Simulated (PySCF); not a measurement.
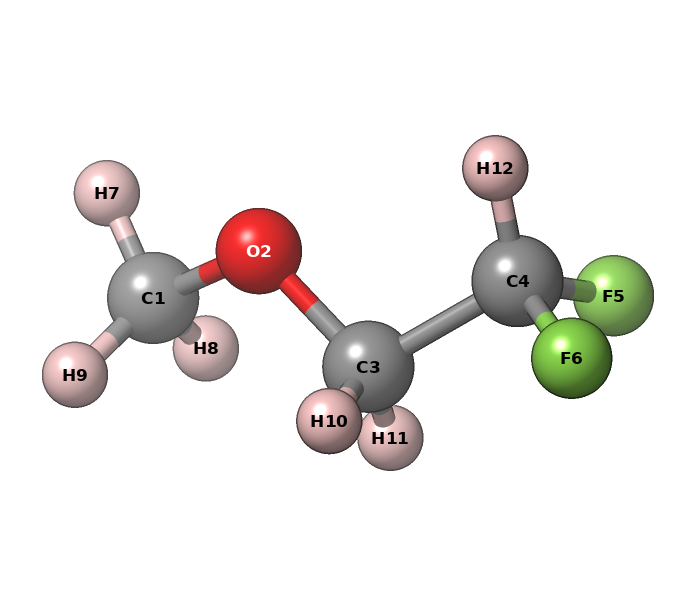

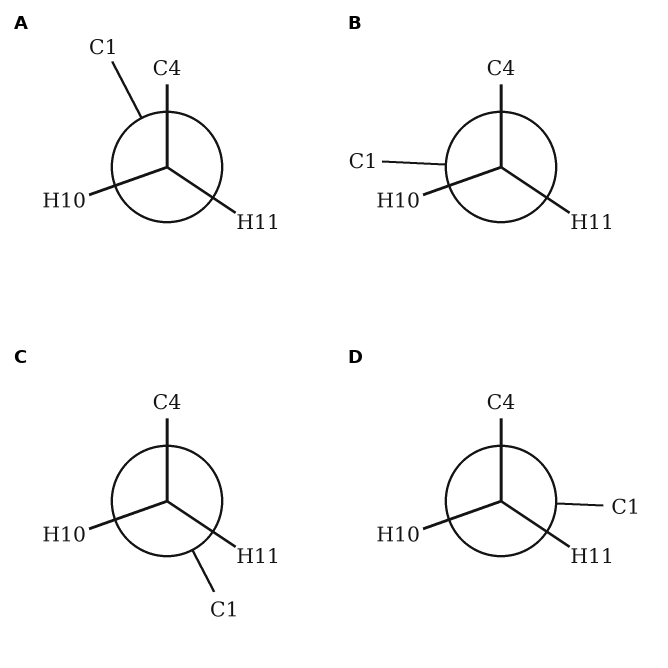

Atoms fade into the background with distance from the viewer. Bonds that would overlap in a projection are set slightly apart. Geometry: a frame of a GFN2-xTB molecular-dynamics simulation, not a minimum.

Which Newman projection shows the view along C3–O2, with C3 in front?

Answer. C. The torsion angle C4–C3–O2–C1 is 153°, antiperiplanar (anti).

Cost: the PBE0/pcSseg-1 NMR shielding run behind this (12 atoms in its input) took 15 s (wall time) on one thread of Arm Neoverse N1, with a peak memory of 0.65 GiB. The host was shared, so the time is rough.
